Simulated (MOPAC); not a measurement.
C₂H₂F₂O: frequency calculation (part 1 of 2)

C₂H₂F₂O, SMILES FC1OC1F, computed with MNDOD, closed shell (MOPAC 23.2.5).

The geometry was optimised with MNDOD.

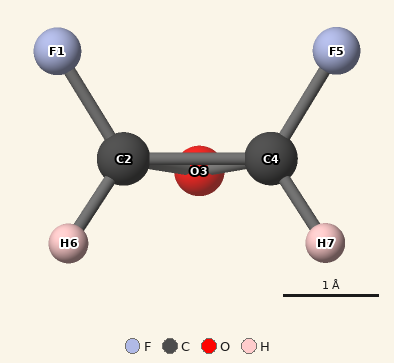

Fig. 1: The structure (ball-and-stick view, seen on its broad side; atoms are numbered from 1 in the order of the input). Bond lengths as drawn: C–C 1.55 Å, C–F 1.33 Å, C–H 1.11 Å and C–O 1.42 Å.

The input (calc.mop):
```
MNDOD SINGLET FORCE THERMO THREADS=1 AUX(PRECISION=6)
C2H2F2O, MNDOD

F     -1.721047 +1     0.160679 +1     0.616502 +1
C     -0.459202 +1    -0.260181 +1     0.593923 +1
O     -0.110195 +1    -0.950341 +1    -0.598926 +1
C      0.559301 +1     0.293538 +1    -0.438313 +1
F      0.206866 +1     1.208176 +1    -1.337809 +1
H     -0.123058 +1    -0.700592 +1     1.556019 +1
H      1.651705 +1     0.264504 +1    -0.242387 +1
```

Command:
```bash
mopac calc.mop
```

Log:
```
MOPAC v23.2.5
MNDOD CALCULATION RESULTS

 *  MNDOD      - The MNDOD Hamiltonian to be used
 *  SINGLET    - SPIN STATE DEFINED AS A SINGLET
 *  FORCE      - FORCE CALCULATION SPECIFIED
 *  THREADS=1  - MULTI-THREADING NOT USED
 *  AUX        - OUTPUT AUXILIARY INFORMATION
 *  THERMO     - THERMODYNAMIC QUANTITIES TO BE CALCULATED
MNDOD SINGLET FORCE THERMO THREADS=1 AUX(PRECISION=6)
 C2H2F2O, MNDOD

   ATOM   CHEMICAL          X               Y               Z
  NUMBER   SYMBOL      (ANGSTROMS)     (ANGSTROMS)     (ANGSTROMS)

     1       F         -1.72104700  *   0.16067900  *   0.61650200  *
     2       C         -0.45920200  *  -0.26018100  *   0.59392300  *
     3       O         -0.11019500  *  -0.95034100  *  -0.59892600  *
     4       C          0.55930100  *   0.29353800  *  -0.43831300  *
     5       F          0.20686600  *   1.20817600  *  -1.33780900  *
     6       H         -0.12305800  *  -0.70059200  *   1.55601900  *
     7       H          1.65170500  *   0.26450400  *  -0.24238700  *

          CARTESIAN COORDINATES

    NO.       ATOM           X           Y           Z

     1         F         -1.7210      0.1607      0.6165
     2         C         -0.4592     -0.2602      0.5939
     3         O         -0.1102     -0.9503     -0.5989
     4         C          0.5593      0.2935     -0.4383
     5         F          0.2069      1.2082     -1.3378
     6         H         -0.1231     -0.7006      1.5560
     7         H          1.6517      0.2645     -0.2424

           Empirical Formula: C2 H2 O F2  =     7 atoms

      MOLECULAR POINT GROUP   :   Cs

 SINGLET STATE CALCULATION

      RHF CALCULATION, NO. OF DOUBLY OCCUPIED LEVELS = 15

          HEAT OF FORMATION =    -113.045353 KCALS/MOLE

          CARTESIAN COORDINATE DERIVATIVES

   NUMBER  ATOM         X            Y            Z

     1       F      0.019725     0.001106     0.020400
     2       C      0.001834     0.003258    -0.032257
     3       O     -0.032911     0.010077    -0.020217
     4       C     -0.016008    -0.049794     0.078468
     5       F      0.012849     0.034580    -0.030878
     6       H      0.008956     0.011185    -0.015328
     7       H      0.005555    -0.010410    -0.000187

 DIPOLE           X         Y         Z       TOTAL
 POINT-CHG.     2.242    -2.392    -0.373     3.300
 HYBRID         0.134    -0.042    -0.070     0.157
 SUM            2.376    -2.435    -0.443     3.430

          GRADIENT NORM =   0.12345

          MOLECULAR WEIGHT =   80.03

          ROTATIONAL CONSTANTS IN CM(-1)

          A =    0.32977367   B =    0.15044405   C =    0.12093414

           PRINCIPAL MOMENTS OF INERTIA IN UNITS OF 10**(-40)*GRAM-CM**2

          A =       84.8885   B =      186.0758   C =      231.4813

          ORIENTATION OF MOLECULE IN FORCE CALCULATION

    NO.       ATOM         X         Y         Z

     1          F      -1.3261   -0.5966   -0.7255
     2          C       0.0043   -0.5966   -0.7255
     3          O       0.5739    0.7059   -0.7255
     4          C       0.8127   -0.0253    0.4702
     5          F       0.2043    0.4854    1.5374
     6          H       0.4461   -1.3475   -1.4137
     7          H       1.8547   -0.3523    0.6699

    FIRST DERIVATIVES WILL BE USED IN THE CALCULATION OF SECOND DERIVATIVES

          ESTIMATED TIME TO COMPLETE CALCULATION =        0.33 SECONDS

    FOR POINT-GROUP Cs   THERE ARE   2 UNIQUE SYMMETRY FUNCTIONS.

 STEP:   1 TIME =     0.00 SECS, INTEGRAL =      0.00 TIME LEFT: 172800.00
 STEP:   2 TIME =     0.00 SECS, INTEGRAL =      0.00 TIME LEFT: 172800.00
 STEP:   3 TIME =     0.01 SECS, INTEGRAL =      0.01 TIME LEFT: 172799.99
 STEP:   4 TIME =     0.01 SECS, INTEGRAL =      0.02 TIME LEFT: 172799.98
 STEP:   5 TIME =     0.00 SECS, INTEGRAL =      0.02 TIME LEFT: 172799.98
 STEP:   6 TIME =     0.00 SECS, INTEGRAL =      0.02 TIME LEFT: 172799.98
 STEP:   7 TIME =     0.01 SECS, INTEGRAL =      0.02 TIME LEFT: 172799.98
 STEP:   8 TIME =     0.00 SECS, INTEGRAL =      0.02 TIME LEFT: 172799.98
 STEP:   9 TIME =     0.01 SECS, INTEGRAL =      0.03 TIME LEFT: 172799.97
 STEP:  10                       INTEGRAL =      0.03 TIME LEFT: 172799.97
 STEP:  11                       INTEGRAL =      0.03 TIME LEFT: 172799.97
 STEP:  12                       INTEGRAL =      0.03 TIME LEFT: 172799.97
 STEP:  13                       INTEGRAL =      0.03 TIME LEFT: 172799.97
 STEP:  14                       INTEGRAL =      0.03 TIME LEFT: 172799.97
 STEP:  15                       INTEGRAL =      0.03 TIME LEFT: 172799.97
 STEP:  16 TIME =     0.00 SECS, INTEGRAL =      0.03 TIME LEFT: 172799.97
 STEP:  17 TIME =     0.01 SECS, INTEGRAL =      0.04 TIME LEFT: 172799.96
 STEP:  18 TIME =     0.00 SECS, INTEGRAL =      0.04 TIME LEFT: 172799.96
 STEP:  19                       INTEGRAL =      0.04 TIME LEFT: 172799.96
 STEP:  20                       INTEGRAL =      0.04 TIME LEFT: 172799.96
 STEP:  21                       INTEGRAL =      0.04 TIME LEFT: 172799.96

(To convert to Hartree/Bohr^2, multiply by (10^(-21) x N x a0^2)/(4.184 x 627.51) =  0.0642)

           FORCE MATRIX IN MILLIDYNES/ANGSTROM

                  F  1       C  2       O  3       C  4       F  5       H  6
 ------------------------------------------------------------------------------
     F    1  12.234916
     C    2  10.145216  19.706310
     O    3   1.342744   7.271682  12.835204
     C    4   0.848049   4.617520   7.268369  19.706310
     F    5   0.088092   0.846928   1.342852  10.145216  12.234916
     H    6   1.029193   5.132569   0.753704   0.393882   0.063220   6.209067
     H    7   0.063223   0.394004   0.752866   5.132971   1.028908   0.022532

                  H  7
 ------------------
     H    7   6.209067

          HEAT OF FORMATION =    -113.045353 KCALS/MOLE

          ZERO POINT ENERGY      29.367 KCAL/MOL

           NORMAL COORDINATE ANALYSIS (Total motion = 1 Angstrom)

   Root No.       1         2         3         4         5         6         7         8

                 1 A'      1 A"      2 A'      2 A"      3 A'      3 A"      4 A"      4 A'

                 248.1     440.7     605.5     656.1     857.5    1093.8    1140.4    1168.7

           1    0.0491    0.0128   -0.0758   -0.0825    0.0364    0.0060   -0.0186    0.0075
           2    0.0657    0.0662   -0.1068   -0.0477    0.0027   -0.0057   -0.0008    0.0020
           3    0.2247   -0.0338    0.0056   -0.0505    0.0061    0.0063    0.0092   -0.0087
           4    0.0540    0.0136   -0.0639   -0.0684    0.0141    0.0020   -0.0058    0.0033
           5    0.0172   -0.0581    0.1143    0.0534    0.0111    0.1096   -0.0724   -0.0167
           6   -0.0365    0.0780   -0.0009    0.1343    0.0931   -0.0475   -0.0525    0.0901
           7    0.0842   -0.0491    0.1998    0.0455   -0.0090   -0.0239    0.0553    0.0219
           8    0.0073   -0.0347    0.0219    0.0322    0.0707   -0.0169    0.0391    0.0146
           9   -0.0604   -0.0726   -0.1456    0.0673   -0.0277   -0.0354    0.0818   -0.0218
          10    0.0474    0.0341   -0.0724    0.1595   -0.0725    0.0031   -0.0672   -0.0644
          11    0.0126    0.0918    0.1084    0.0110   -0.0501   -0.1060    0.0207   -0.0645
          12   -0.0463   -0.0075   -0.0134    0.0005   -0.0350    0.0549   -0.0555   -0.0099
          13   -0.1830   -0.0076    0.0018   -0.0211    0.0107    0.0001    0.0155    0.0096
          14   -0.0984   -0.0626   -0.0520   -0.0255   -0.0154    0.0101   -0.0013    0.0035
          15   -0.1185    0.0415    0.1203   -0.1027   -0.0318    0.0028   -0.0136   -0.0055
          16   -0.0710    0.0175   -0.0446   -0.0237    0.0930    0.0619   -0.0043   -0.0339
          17    0.0297   -0.1778    0.0189    0.0205   -0.1263   -0.1724   -0.2741    0.2704
          18   -0.1187    0.2145    0.1030    0.1860    0.2902    0.2949    0.1953   -0.2643
          19    0.0514    0.0959   -0.1103    0.1679   -0.1418    0.1421    0.0535    0.0928
          20    0.1162    0.2580   -0.0276    0.0814   -0.2924    0.3167    0.3089    0.3599
          21    0.0622   -0.0469    0.0058    0.0273   -0.0570    0.0068   -0.1225   -0.0770

   Root No.       9        10        11        12        13        14        15

                 5 A'      5 A"      6 A'      6 A"      7 A'      7 A"      8 A'

                1387.3    1398.2    1485.7    1632.7    1826.3    3298.1    3304.8

           1   -0.0034   -0.0321    0.0840   -0.1076    0.0756    0.0013   -0.0007
           2   -0.0069    0.0094   -0.0077   -0.0016    0.0023   -0.0006    0.0006
           3   -0.0083    0.0086   -0.0031   -0.0012    0.0028   -0.0005    0.0008
           4    0.0204    0.0061   -0.0707    0.2012   -0.2155    0.0135   -0.0145
           5   -0.0230   -0.0184    0.0964    0.0186   -0.1326   -0.0233    0.0251
           6    0.0025   -0.0118    0.0221    0.0037   -0.0641   -0.0220    0.0215
           7   -0.0061   -0.0030   -0.0110   -0.0072    0.0225   -0.0010   -0.0007
           8    0.0524   -0.0021   -0.0897   -0.0050    0.1132   -0.0007    0.0002
           9   -0.0209   -0.0044    0.0503   -0.0106   -0.0693   -0.0014    0.0004
          10    0.0161   -0.0193   -0.0871   -0.0820    0.0037   -0.0328   -0.0335
          11   -0.0260    0.0091    0.0848    0.0657    0.0223    0.0097    0.0116
          12   -0.0038   -0.0077   -0.0021    0.1727    0.2600   -0.0065   -0.0066
          13    0.0077    0.0252    0.0438    0.0476    0.0315   -0.0012   -0.0012
          14    0.0009   -0.0143   -0.0360   -0.0408   -0.0289    0.0006    0.0003
          15    0.0082   -0.0188   -0.0624   -0.0875   -0.0625    0.0006    0.0001
          16   -0.3790    0.4062   -0.2423   -0.1395    0.0873   -0.1880    0.1868
          17   -0.1868    0.1543   -0.0015   -0.0824    0.0194    0.3159   -0.3154
          18   -0.0771    0.0687    0.0026   -0.0858   -0.0350    0.2812   -0.2816
          19   -0.0399   -0.0716   -0.1123   -0.0366    0.0606    0.4328    0.4324
          20    0.0529    0.0823    0.0904   -0.0421    0.0005   -0.1428   -0.1418
          21    0.4244    0.4262    0.1948   -0.1747   -0.0744    0.0807    0.0815

           MASS-WEIGHTED COORDINATE ANALYSIS (NORMAL COORDINATES)

   Root No.       1         2         3         4         5         6         7         8

                 1 A'      1 A"      2 A'      2 A"      3 A'      3 A"      4 A"      4 A'

                 248.1     440.7     605.5     656.1     857.5    1093.8    1140.4    1168.7

           1    0.1354    0.0645   -0.2291   -0.3218    0.2080    0.0332   -0.1029    0.0454
           2    0.1813    0.3339   -0.3231   -0.1860    0.0155   -0.0316   -0.0046    0.0124
           3    0.6199   -0.1706    0.0169   -0.1969    0.0346    0.0348    0.0509   -0.0525
           4    0.1184    0.0544   -0.1537   -0.2119    0.0642    0.0087   -0.0257    0.0158
           5    0.0378   -0.2328    0.2749    0.1656    0.0506    0.4810   -0.3190   -0.0804
           6   -0.0801    0.3128   -0.0022    0.4162    0.4234   -0.2083   -0.2315    0.4346
           7    0.2131   -0.2272    0.5546    0.1628   -0.0475   -0.1211    0.2815    0.1220
           8    0.0184   -0.1607    0.0609    0.1151    0.3712   -0.0857    0.1990    0.0814
           9   -0.1529   -0.3360   -0.4042    0.2407   -0.1454   -0.1791    0.4162   -0.1214
          10    0.1039    0.1368   -0.1740    0.4944   -0.3297    0.0134   -0.2963   -0.3106
          11    0.0276    0.3679    0.2606    0.0341   -0.2279   -0.4653    0.0914   -0.3112
          12   -0.1015   -0.0302   -0.0322    0.0015   -0.1591    0.2410   -0.2447   -0.0480
          13   -0.5049   -0.0383    0.0056   -0.0821    0.0615    0.0006    0.0862    0.0581
          14   -0.2715   -0.3154   -0.1571   -0.0995   -0.0881    0.0555   -0.0073    0.0214
          15   -0.3270    0.2094    0.3639   -0.4003   -0.1821    0.0152   -0.0757   -0.0337
          16   -0.0451    0.0203   -0.0310   -0.0213    0.1225    0.0788   -0.0055   -0.0473
          17    0.0189   -0.2065    0.0132    0.0184   -0.1664   -0.2192   -0.3500    0.3778
          18   -0.0754    0.2491    0.0718    0.1670    0.3822    0.3750    0.2494   -0.3693
          19    0.0326    0.1113   -0.0768    0.1508   -0.1868    0.1807    0.0684    0.1297
          20    0.0738    0.2995   -0.0192    0.0731   -0.3850    0.4027    0.3944    0.5030
          21    0.0395   -0.0544    0.0041    0.0245   -0.0751    0.0087   -0.1565   -0.1075

   Root No.       9        10        11        12        13        14        15

                 5 A'      5 A"      6 A'      6 A"      7 A'      7 A"      8 A'

                1387.3    1398.2    1485.7    1632.7    1826.3    3298.1    3304.8

           1   -0.0221   -0.2088    0.3826   -0.3840    0.2242    0.0080   -0.0046
           2   -0.0449    0.0615   -0.0350   -0.0058    0.0068   -0.0037    0.0039
           3   -0.0536    0.0558   -0.0141   -0.0045    0.0082   -0.0035    0.0050
           4    0.1051    0.0317   -0.2561    0.5709   -0.5078    0.0688   -0.0738
           5   -0.1187   -0.0954    0.3492    0.0527   -0.3125   -0.1189    0.1279
           6    0.0131   -0.0611    0.0802    0.0104   -0.1511   -0.1124    0.1098
           7   -0.0365   -0.0177   -0.0459   -0.0235    0.0611   -0.0057   -0.0043
           8    0.3119   -0.0125   -0.3752   -0.0165    0.3078   -0.0041    0.0013
           9   -0.1244   -0.0261    0.2104   -0.0347   -0.1884   -0.0084    0.0023
          10    0.0831   -0.1001   -0.3155   -0.2326    0.0087   -0.1672   -0.1709
          11   -0.1343    0.0470    0.3073    0.1865    0.0526    0.0493    0.0592
          12   -0.0194   -0.0401   -0.0075    0.4898    0.6128   -0.0331   -0.0338
          13    0.0501    0.1639    0.1997    0.1699    0.0933   -0.0079   -0.0076
          14    0.0060   -0.0933   -0.1642   -0.1456   -0.0858    0.0038    0.0017
          15    0.0532   -0.1222   -0.2845   -0.3122   -0.1852    0.0037    0.0006
          16   -0.5666    0.6091   -0.2543   -0.1147    0.0596   -0.2780    0.2759
          17   -0.2793    0.2314   -0.0016   -0.0677    0.0132    0.4671   -0.4658
          18   -0.1152    0.1029    0.0027   -0.0705   -0.0239    0.4158   -0.4159
          19   -0.0597   -0.1073   -0.1179   -0.0300    0.0414    0.6399    0.6385
          20    0.0791    0.1234    0.0949   -0.0346    0.0003   -0.2112   -0.2094
          21    0.6344    0.6390    0.2044   -0.1435   -0.0508    0.1193    0.1204

          DESCRIPTION OF VIBRATIONS

 VIBRATION          1    1A'         ATOM PAIR     ENERGY CONTRIBUTION    RADIAL
 FREQUENCY           248.11         C 2 -- C 4         +19.3% (105.9%)    100.0%
 TRANSITION DIPOLE   0.5262         F 1 -- C 2         +17.3% (100.4%)      0.1%
 TRAVEL (Ang.)       0.1930         C 4 -- F 5         +17.3% (100.4%)      0.1%
 REDUCED MASS        7.2946         C 2 -- O 3         +12.3% ( 84.8%)      2.8%
 EFFECTIVE MASS     22.1411         O 3 -- C 4         +12.3% ( 84.8%)      2.8%
 FORCE CONSTANT      0.2646         C 2 -- H 6         +10.7% ( 79.0%)     11.2%
                            C 4 -- H 7         +10.7% ( 79.0%)     11.2%

 VIBRATION          2    1A"         ATOM PAIR     ENERGY CONTRIBUTION    RADIAL
 FREQUENCY           440.68         C 2 -- C 4         +18.0% ( 97.6%)      0.0%
 TRANSITION DIPOLE   0.4693         C 2 -- O 3         +16.4% ( 93.2%)      0.4%
 TRAVEL (Ang.)       0.2783         O 3 -- C 4         +16.4% ( 93.2%)      0.4%
 REDUCED MASS        1.9754         C 4 -- F 5         +13.6% ( 84.8%)      0.0%
 EFFECTIVE MASS     18.4095         F 1 -- C 2         +13.6% ( 84.8%)      0.0%
 FORCE CONSTANT      0.2260         C 4 -- H 7         +11.0% ( 76.4%)      1.1%
                            C 2 -- H 6         +11.0% ( 76.4%)      1.1%

 VIBRATION          3    2A'         ATOM PAIR     ENERGY CONTRIBUTION    RADIAL
 FREQUENCY           605.46         C 2 -- C 4         +21.4% ( 89.3%)    100.0%
 TRANSITION DIPOLE   1.5260         O 3 -- C 4         +20.2% ( 86.8%)      1.1%
 TRAVEL (Ang.)       0.1527         C 2 -- O 3         +20.2% ( 86.8%)      1.1%
 REDUCED MASS        4.7794         C 4 -- F 5         +10.8% ( 63.4%)      1.6%
 EFFECTIVE MASS     17.6638         F 1 -- C 2         +10.8% ( 63.4%)      1.6%
 FORCE CONSTANT      1.0322

 VIBRATION          4    2A"         ATOM PAIR     ENERGY CONTRIBUTION    RADIAL
 FREQUENCY           656.10         C 2 -- C 4         +26.2% (122.4%)      0.0%
 TRANSITION DIPOLE   1.0887         C 2 -- O 3         +15.0% ( 92.5%)      6.2%
 TRAVEL (Ang.)       0.1919         O 3 -- C 4         +15.0% ( 92.5%)      6.2%
 REDUCED MASS        2.7920         C 4 -- F 5         +13.4% ( 87.5%)      2.4%
 EFFECTIVE MASS     18.8698         F 1 -- C 2         +13.4% ( 87.5%)      2.4%
 FORCE CONSTANT      0.7080

 VIBRATION          5    3A'         ATOM PAIR     ENERGY CONTRIBUTION    RADIAL
 FREQUENCY           857.53         C 2 -- C 4         +26.5% ( 87.4%)    100.0%
 TRANSITION DIPOLE   0.5986         C 2 -- O 3         +15.7% ( 67.4%)     14.1%
 TRAVEL (Ang.)       0.2375         O 3 -- C 4         +15.7% ( 67.4%)     14.2%
 REDUCED MASS        1.3940         F 1 -- C 2         +10.8% ( 55.8%)     11.9%
 EFFECTIVE MASS     10.9152         C 4 -- F 5         +10.8% ( 55.8%)     11.9%
 FORCE CONSTANT      0.6039         C 2 -- H 6         +10.3% ( 54.5%)     73.2%
                            C 4 -- H 7         +10.3% ( 54.5%)     73.3%
```

Run time: the MOPAC run behind this (7 atoms in its input) took 0.08 s (wall time) on one thread of Arm Neoverse N1. The host was shared, so the time is rough.
